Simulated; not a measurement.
**AlH$_{3}$ClO: geometry relaxation**

AlH$_{3}$ClO, multiplicity 2, computed with UKS PBE0-D4/6-31G*.

The input holds or restrains some coordinates. It belongs to a series of runs on one base structure; here: pulled along the bonds that form and break, towards end A. Figures and captions count atoms from 1; the log counts them from 0 in places.

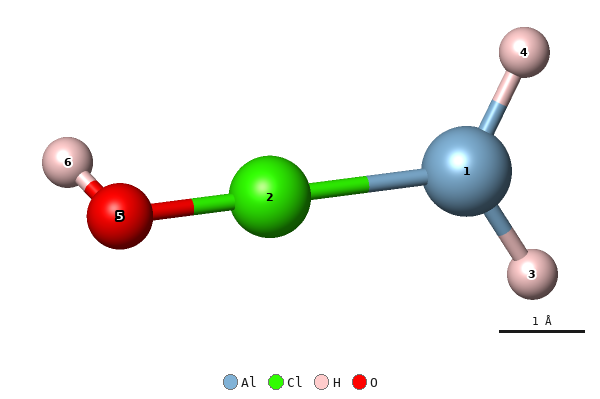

*The starting structure (ball-and-stick view, seen at a tilt; atoms are numbered from 1 in the order of the input). Sticks mark near contacts.*

### Input file
```yaml
crystal:
  periodic: [false, false, false]
  atoms:
    - { symbol: Al, position_ang: [0.0, 0.0, 0.0] }
    - { symbol: Cl, position_ang: [0.0, 0.0, 2.48] }
    - { symbol: H, position_ang: [1.351, 0.0, -0.78] }
    - { symbol: H, position_ang: [-1.351, 0.0, -0.78] }
    - { symbol: O, position_ang: [0.0, 0.0, 4.37] }
    - { symbol: H, position_ang: [-0.5144, -0.8011, 4.7071] }
magnetization:
  spin_polarized: true
  initial_magnetization: 1
basis:
  gaussian: { orbitals: "6-31G*" }
hamiltonian:
  xc: pbe0
  dispersion: d4
relax:
  f_tol: 0.15
  max_steps: 25
  restrain:
    - { distance: [1, 4], at: 2.79, k: 30.0 }
    - { distance: [0, 1], at: 2.23, k: 30.0 }
```

Hardware: 1 thread of Intel Xeon (Granite Rapids), 32 GiB of memory available, shared host.

Launch command:
```bash
dft run input.yaml --threads 1 --pin off --max-ram 2048MiB --backend cpu --events-out ev --progress --plain --runs-dir out
```

### What the program printed
```
The last accepted step is kept in [file] (removed where the run ends without a failure and the disk answers)
Engine: dft, x86_64-unknown-linux-gnu
Functional definition: PBE0
  parameter a = 0.25
  parameter kappa = 0.804
  parameter beta = 0.06672455060314922
  exchange = (1 - a)*pbe_x(kappa = kappa, mu = beta*pi^2/3) + a*exact_x
  correlation = pbe_c(beta = beta)
596 factors; integrals over basis functions are off by at most 5.6e-4 eV
mean field evaluation 1: about -21197.6542 eV, gradient 3.1e1 eV
mean field evaluation 2: about -21099.2101 eV, gradient 1.1e2 eV
mean field evaluation 4: about -21201.8646 eV, gradient 3.5e0 eV
mean field evaluation 8: about -21201.9730 eV, gradient 4.1e-1 eV
mean field evaluation 16: about -21201.9742 eV, gradient 1.9e-4 eV
mean field -21201.97421854 eV, -779.1581813171 hartree, gradient 9.8e-6 eV, S^2 0.763392; 2 other end points of the search recorded, 0 dependent functions left out
the calculation of the forces begins
reference -21201.97424996 eV, -779.1581824717 hartree; 21, 20 occupied and 38, 39 virtual orbitals, 596 factors
relax step   1: F+E_penalty+E_count = -21202.04176381 eV  Δ(F+E_penalty+E_count) = +0.000e0 eV  max|allowed force component| = 4.393e0 eV/Å  E_restraint = 13.08750000 eV  max|allowed force component, restraints' pulls added| = 3.889e1 eV/Å  Δτ_max = 0.0000 Å  (63 SCF iters, accepted)
  distance Cl 1 - O 4 = 1.8900 Å
  distance Al 0 - Cl 1 = 2.4800 Å
these checks for a lower state are left out or cut short: starts, cluster_reference, orbital_swaps, neighbouring_geometries, increment
596 factors; integrals over basis functions are off by at most 6.0e-4 eV
mean field evaluation 32: about -21203.1524 eV, gradient 1.2e-4 eV
mean field -21203.15243098 eV, -779.2014798256 hartree, gradient 1.7e-5 eV, S^2 0.753662; 0 other end points of the search recorded, 0 dependent functions left out
the calculation of the forces begins
reference -21203.15246175 eV, -779.2014809564 hartree; 21, 20 occupied and 38, 39 virtual orbitals, 596 factors
relax step   2: F+E_penalty+E_count = -21203.21985916 eV  Δ(F+E_penalty+E_count) = -1.178e0 eV  max|allowed force component| = 2.904e0 eV/Å  E_restraint = 4.48984023 eV  max|allowed force component, restraints' pulls added| = 2.026e1 eV/Å  Δτ_max = 0.1949 Å  (42 SCF iters, accepted)
  distance Cl 1 - O 4 = 2.2438 Å
  distance Al 0 - Cl 1 = 2.2622 Å
these checks for a lower state are left out or cut short: starts, cluster_reference, orbital_swaps, neighbouring_geometries, increment
596 factors; integrals over basis functions are off by at most 7.7e-4 eV
mean field -21203.56259645 eV, -779.2165531288 hartree, gradient 2.7e-7 eV, S^2 0.752399; 0 other end points of the search recorded, 0 dependent functions left out
the calculation of the forces begins
reference -21203.56262706 eV, -779.2165542534 hartree; 21, 20 occupied and 38, 39 virtual orbitals, 596 factors
relax step   3: F+E_penalty+E_count = -21203.62878361 eV  Δ(F+E_penalty+E_count) = -4.089e-1 eV  max|allowed force component| = 7.283e-1 eV/Å  E_restraint = 0.67510232 eV  max|allowed force component, restraints' pulls added| = 6.011e0 eV/Å  Δτ_max = 0.1935 Å  (92 SCF iters, accepted)
  distance Cl 1 - O 4 = 2.6006 Å
  distance Al 0 - Cl 1 = 2.1344 Å
these checks for a lower state are left out or cut short: starts, cluster_reference, orbital_swaps, neighbouring_geometries, increment
596 factors; integrals over basis functions are off by at most 7.3e-4 eV
mean field evaluation 64: about -21203.5742 eV, gradient 5.8e-6 eV
mean field -21203.57424810 eV, -779.2169813187 hartree, gradient 5.8e-6 eV, S^2 0.752325; 0 other end points of the search recorded, 0 dependent functions left out
the calculation of the forces begins
reference -21203.57427871 eV, -779.2169824438 hartree; 21, 20 occupied and 38, 39 virtual orbitals, 596 factors
relax step   4: F+E_penalty+E_count = -21203.63868869 eV  Δ(F+E_penalty+E_count) = -9.905e-3 eV  max|allowed force component| = 1.205e0 eV/Å  E_restraint = 0.02485901 eV  max|allowed force component, restraints' pulls added| = 7.239e-1 eV/Å  Δτ_max = 0.1656 Å  (60 SCF iters, accepted)
  distance Cl 1 - O 4 = 2.7896 Å
  distance Al 0 - Cl 1 = 2.1893 Å
these checks for a lower state are left out or cut short: starts, cluster_reference, orbital_swaps, neighbouring_geometries, increment
596 factors; integrals over basis functions are off by at most 7.3e-4 eV
mean field -21203.57886896 eV, -779.2171511322 hartree, gradient 7.2e-8 eV, S^2 0.752264; 0 other end points of the search recorded, 0 dependent functions left out
the calculation of the forces begins
reference -21203.57889944 eV, -779.2171522525 hartree; 21, 20 occupied and 38, 39 virtual orbitals, 596 factors
relax step   5: F+E_penalty+E_count = -21203.64336888 eV  Δ(F+E_penalty+E_count) = -4.680e-3 eV  max|allowed force component| = 1.250e0 eV/Å  E_restraint = 0.02088825 eV  max|allowed force component, restraints' pulls added| = 2.844e-1 eV/Å  Δτ_max = 0.0765 Å  (97 SCF iters, accepted)
  distance Cl 1 - O 4 = 2.7940 Å
  distance Al 0 - Cl 1 = 2.1929 Å
these checks for a lower state are left out or cut short: starts, cluster_reference, orbital_swaps, neighbouring_geometries, increment
596 factors; integrals over basis functions are off by at most 7.2e-4 eV
mean field -21203.57739990 eV, -779.2170971453 hartree, gradient 4.0e-7 eV, S^2 0.752233; 0 other end points of the search recorded, 0 dependent functions left out
the calculation of the forces begins
reference -21203.57743041 eV, -779.2170982665 hartree; 21, 20 occupied and 38, 39 virtual orbitals, 596 factors
relax step   6: F+E_penalty+E_count = -21203.64186180 eV  Δ(F+E_penalty+E_count) = +1.507e-3 eV  max|allowed force component| = 1.276e0 eV/Å  E_restraint = 0.01790547 eV  max|allowed force component, restraints' pulls added| = 1.147e-1 eV/Å  Δτ_max = 0.0181 Å  (94 SCF iters, accepted)
  distance Cl 1 - O 4 = 2.7964 Å
  distance Al 0 - Cl 1 = 2.1960 Å
596 factors; integrals over basis functions are off by at most 7.2e-4 eV
mean field evaluation 96: about -20895.7441 eV, gradient 1.1e2 eV
mean field evaluation 128: about -21203.5774 eV, gradient 2.7e-6 eV
```

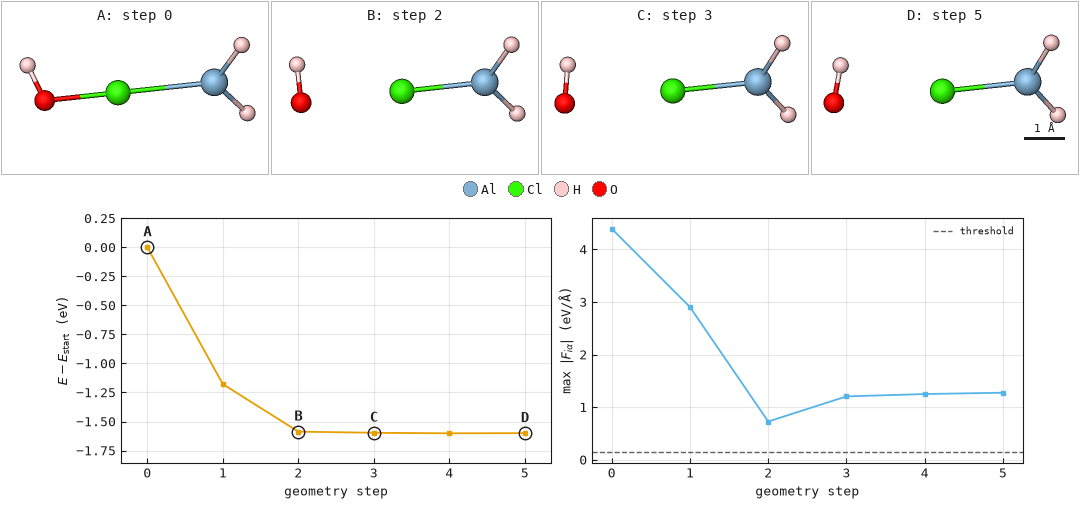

*Frames of the restrained relaxation (ball-and-stick view, seen at a tilt) above the curves, on which the letters mark them (the first geometry is step 0 here and step 1 in the log).*

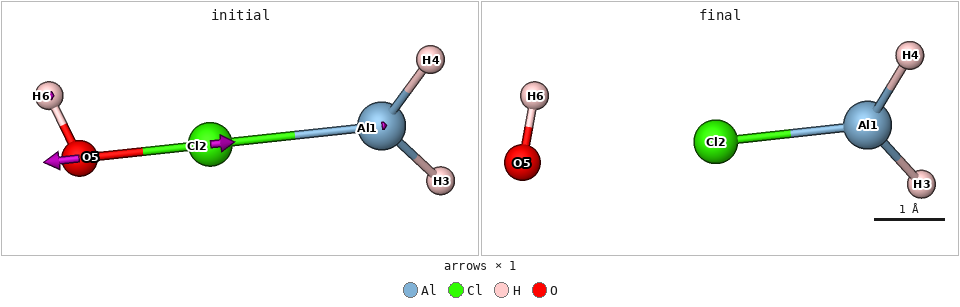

*Before (left) and after (right) the restrained relaxation, at one scale (ball-and-stick view, seen at a tilt). The pink arrows give the displacements, at true length.*

Over 5 geometry steps the energy falls by 1.600 eV. Largest force component: 4.4 eV/Å at the start, 1.3 eV/Å at the end. The atom that moves furthest after the best rigid fit is O5 (0.54 Å). Largest moves by element: O 0.54 Å, Cl 0.37 Å, H 0.09 Å, Al 0.09 Å. Distances before and after: Cl2–O5 1.890 → 2.796 Å, Al1–Cl2 2.480 → 2.196 Å, O5–H6 1.010 → 0.977 Å, Al1–H3 1.560 → 1.579 Å. Bonds break: Cl2–O5 (1.89 → 2.80 Å). Among the angles that change: H3–Al1–H4 120.0° → 127.8°, Cl2–Al1–H3 120.0° → 116.0°. (Atoms are counted from 1 in the order of the input.)

```
mean field -21203.57739990 eV, -779.2170971453 hartree, gradient 4.0e-7 eV, S^2 0.752233; 3 other end points of the search recorded, 0 dependent functions left out
the calculation of the forces begins
reference -21203.57743041 eV, -779.2170982665 hartree; 21, 20 occupied and 38, 39 virtual orbitals, 596 factors
Total energy: -21203.64189231 eV, -779.2194671978 hartree
Atom 0 at    -0.001352    -0.003130    -0.086071 Å, force     0.005125    -0.002653     1.133374 eV/Å
Atom 1 at     0.010768    -0.006080     2.109935 Å, force     0.000256     0.008292    -1.275618 eV/Å
Atom 2 at     1.413981     0.011188    -0.786761 Å, force    -0.001640     0.001261    -0.011382 eV/Å
Atom 3 at    -1.422703    -0.019223    -0.776594 Å, force     0.001999    -0.002081    -0.003654 eV/Å
Atom 4 at     0.027973    -0.020010     4.906217 Å, force    -0.006335    -0.013758     0.145495 eV/Å
Atom 5 at    -0.543067    -0.763845     4.630374 Å, force     0.000595     0.008939     0.011785 eV/Å
Dipole moment:    -0.204604    -0.260986    -0.616195 e Å
```

### Trajectory as extended XYZ (Å, eV, eV/Å), 6 frames, from step=1 to step=6
```
6
Properties=species:S:1:pos:R:3:forces:R:3 step=1 energy=-21202.04176
Al    0.0000    0.0000    0.0000   -0.0432  -0.0540   1.8204
Cl    0.0000    0.0000    2.4800   -0.0341  -0.0822  -4.3928
H     1.3510    0.0000   -0.7800    0.4471   0.0089   0.0122
H    -1.3510    0.0000   -0.7800   -0.4485  -0.0031  -0.0034
O     0.0000    0.0000    4.3700   -0.5885  -0.9397   3.4651
H    -0.5144   -0.8011    4.7071    0.6671   1.0701  -0.9016
6
Properties=species:S:1:pos:R:3:forces:R:3 step=2 energy=-21203.21986
Al   -0.0006   -0.0010    0.0229   -0.0050  -0.0183   1.3869
Cl    0.0027    0.0036    2.2851    0.0124  -0.0035  -2.9044
H     1.3559    0.0002   -0.7766    0.2285   0.0023   0.1671
H    -1.3562   -0.0001   -0.7770   -0.2447  -0.0039   0.1555
O     0.0039    0.0057    4.5290   -0.2068  -0.3278   1.4027
H    -0.5202   -0.8094    4.7137    0.2156   0.3512  -0.2077
6
Properties=species:S:1:pos:R:3:forces:R:3 step=3 energy=-21203.62878
Al   -0.0003   -0.0006   -0.0128    0.0040   0.0056   0.4361
Cl    0.0025    0.0028    2.1216    0.0069  -0.0008  -0.7283
H     1.3656    0.0002   -0.7756    0.3030  -0.0024  -0.0075
H    -1.3660   -0.0001   -0.7760   -0.3122  -0.0061  -0.0071
O     0.0088    0.0135    4.7222   -0.2445  -0.3831   0.3297
H    -0.5250   -0.8169    4.7176    0.2427   0.3869  -0.0229
6
Properties=species:S:1:pos:R:3:forces:R:3 step=4 energy=-21203.63869
Al    0.0000    0.0003   -0.0913   -0.0023  -0.0054   1.0378
Cl    0.0009   -0.0069    2.0980    0.0050   0.0028  -1.2053
H     1.4129    0.0047   -0.7998   -0.0010   0.0013   0.0141
H    -1.4142   -0.0038   -0.7985   -0.0005  -0.0017   0.0151
O     0.0165    0.0085    4.8876   -0.4831  -0.7209  -0.0136
H    -0.5304   -0.8038    4.7011    0.4821   0.7239   0.1520
6
Properties=species:S:1:pos:R:3:forces:R:3 step=5 energy=-21203.64337
Al   -0.0020   -0.0031   -0.0819    0.0020  -0.0037   1.0768
Cl    0.0038   -0.0089    2.1110    0.0051   0.0095  -1.2502
H     1.4128    0.0062   -0.7855   -0.0048   0.0011   0.0036
H    -1.4198   -0.0124   -0.7812    0.0038  -0.0021   0.0083
O     0.0205   -0.0069    4.9049   -0.2000  -0.2843   0.0500
H    -0.5297   -0.7760    4.6298    0.1940   0.2795   0.1116
6
Properties=species:S:1:pos:R:3:forces:R:3 step=6 energy=-21203.64186
Al   -0.0014   -0.0031   -0.0861    0.0051  -0.0027   1.1334
Cl    0.0108   -0.0061    2.1099    0.0003   0.0083  -1.2756
H     1.4140    0.0112   -0.7868   -0.0016   0.0013  -0.0114
H    -1.4227   -0.0192   -0.7766    0.0020  -0.0021  -0.0037
O     0.0280   -0.0200    4.9062   -0.0063  -0.0138   0.1455
H    -0.5431   -0.7638    4.6304    0.0006   0.0089   0.0118
```

### Results in brief

```tsv
quantity	value
outcome	converged under the restraints of the input
total energy	−21203.6419 eV
mean-field energy	−21203.5774 eV
⟨S²⟩	0.752
largest force (length of the vector) at the end, held atoms and coordinates included	1.276 eV/Å
wall time	21 s
peak memory	0.17 GiB
```
